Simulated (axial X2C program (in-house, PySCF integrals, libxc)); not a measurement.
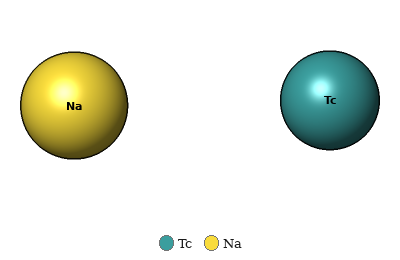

The molecule at the reference distance of 3.169 Å.

# Run report: TcNa⁺, relativistic diatomic calculation

- system: TcNa⁺, single determinant with Ω = 5/2.
- method: HF, two-component X2C with atomic mean-field Coulomb and Gaunt terms, Tc dyall-cv3z, Na dyall-cv3z (cores contracted) (axial X2C program (in-house, PySCF integrals, libxc))

**Input file**
```
{"zs": [43, 11], "q": 1, "bas": ["dyall-cv3z", "dyall-cv3z"], "levels": ["PBE0", "HF", "PBE"], "cc": true, "r0": 2.83, "thr": -2.0, "nmax": 90, "npts": 10, "nst": 2, "ntry": 6}
```

The line is the task of a batch: nuclear charges, charge, bases, the levels to run, a first guess of the distance and further settings. This report covers HF with spin-orbit coupling. The log is that of the reference distance 3.169 Å.

Launched within a batch (the task file carries these settings):
```bash
python <driver script> task.json out
```

**The program's output**
```
two-component X2C + atomic mean field  HF
basis functions 222  fitting functions 995  grid points 5087
iter        total energy     max residual
   1      -4443.243406713     4.31e-01
   2      -4443.265530579     8.97e-03
   3      -4443.268296540     3.22e-02
   4      -4443.273544713     6.80e-02
   5      -4443.276563902     5.59e-02
   6      -4443.280071781     7.57e-03
   7      -4443.281142238     8.08e-03
   8      -4443.281219827     3.45e-03
   9      -4443.281276449     2.07e-03
  10      -4443.281290511     1.96e-03
  11      -4443.281300855     4.53e-04
  12      -4443.281303330     2.69e-04
  13      -4443.281304058     2.67e-04
  14      -4443.281304218     6.74e-05
  15      -4443.281304279     4.77e-05
  16      -4443.281304321     8.43e-05
  17      -4443.281304350     4.85e-05
  18      -4443.281304359     7.35e-06
  19      -4443.281304361     5.71e-06
  20      -4443.281304361     3.95e-06
  21      -4443.281304361     1.21e-06
converged
one-electron -6277.02333708  Coulomb 1898.24493109  exact exchange -141.40819901  xc functional 0.00000000  nuclear repulsion 78.98416559  atomic mean-field constant -2.07886496
correlated 15  virtual 305  natural virtual 90  E(MP2) -0.384818057  MP2 remainder -0.037686043
iter   CCSD correlation   residual
   1     -0.357036308   9.85e-02
   2     -0.364227600   5.44e-02
   3     -0.365308980   2.75e-02
   4     -0.365890188   1.25e-02
   5     -0.366165671   3.72e-03
   6     -0.366185381   1.02e-03
   7     -0.366188519   3.45e-04
   8     -0.366188953   1.38e-04
   9     -0.366188360   6.38e-05
  10     -0.366188988   2.72e-05
  11     -0.366188979   1.13e-05
(T) -0.006734359547216447  T1 0.0498  D1 0.1727  max T2 0.112
```

**The points of the curve**

```
R (Å)   E (hartree)  dipole (D; origin at the first atom, positive when the second is positive)  highest filled (eV)  lowest empty (eV)
2.979  −4443.276232                                                                        8.14               −11.33              −3.92
3.074  −4443.279150                                                                        8.52               −11.28              −3.90
3.169  −4443.281304                                                                        8.90               −11.21              −3.89
3.280  −4443.283030                                                                        9.35               −11.12              −3.87
3.391  −4443.284074                                                                        9.79               −11.02              −3.86
```

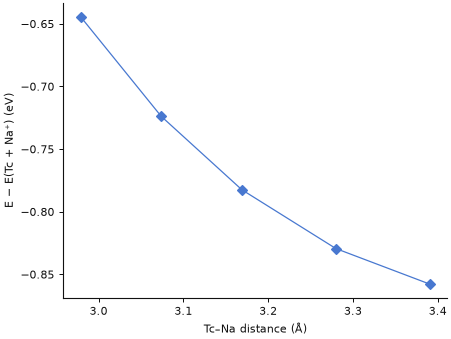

Energy at 5 bond lengths, for one set of occupations held fixed; the line joins the points. The lowest point is at 3.39 Å, the end of the range, so no minimum is bracketed. The lowest point lies 0.86 eV below Tc + Na⁺.

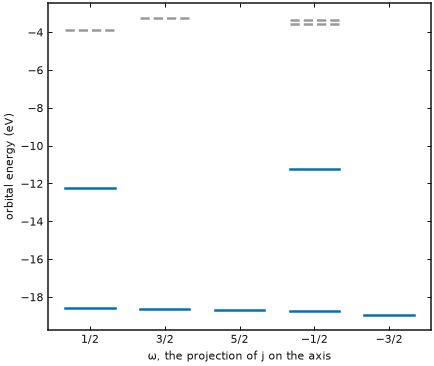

Orbital energies near the frontier at 3.17 Å, filled (solid) and empty (dashed). The highest filled spinor (−1/2; 35 % Tc s, 30 % Na s) lies at −11.21 eV, the lowest empty one (1/2; 50 % Na s, 46 % Tc p) at −3.89 eV.

**Key numbers**

- outcome: converged
- hardware: 1 thread of Intel Xeon (Sapphire Rapids), 16 GiB of memory available, shared host
- wall time: 3.9 s
- peak memory: 1 GiB

**Notes**

Hartree–Fock lacks correlation, so it usually binds too weakly. Caveats: 5 of the 10 points asked for were kept.
